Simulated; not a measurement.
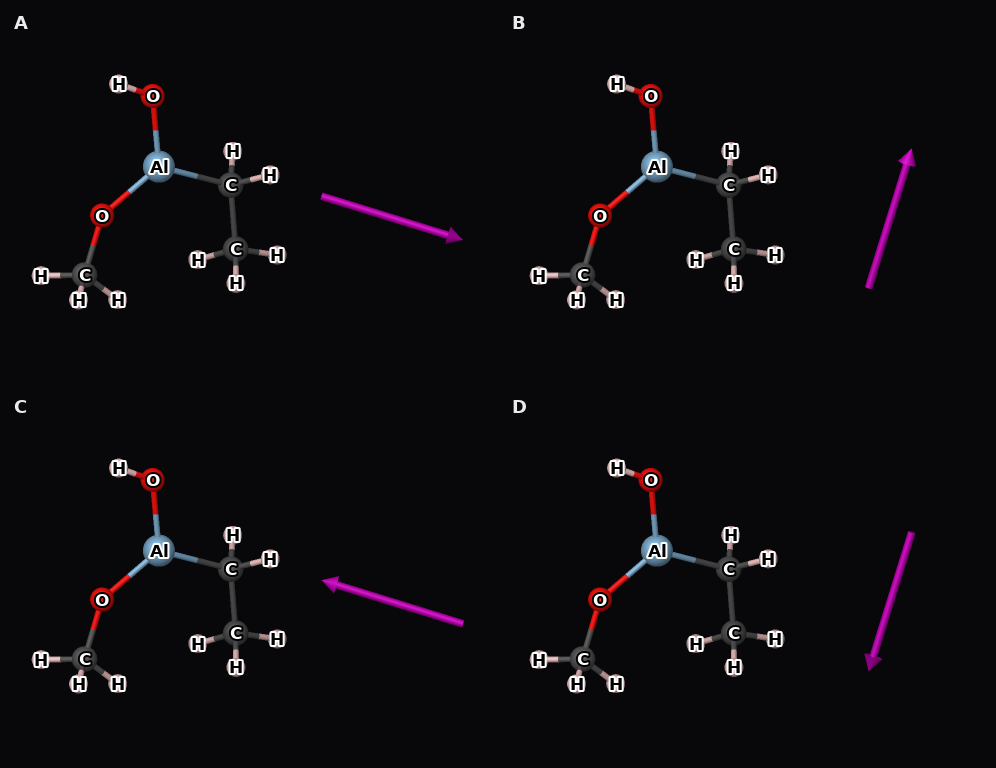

The same molecule four times, each with an arrow. The geometry was computed by an optimisation with PBE0-D4/def2-TZVP. Method: RKS PBE0-D4/def2-TZVP.

**Which arrow points along the dipole moment, from the negative to the positive end?**

D. The dipole moment is 1.24 D.

The PBE0-D4/def2-TZVP vibrational analysis behind this (15 atoms in its input) took 2.3 min on one NVIDIA H100 GPU, with 2 threads of AMD EPYC 7R13. The host and GPU were shared with other jobs. The program was a development build.
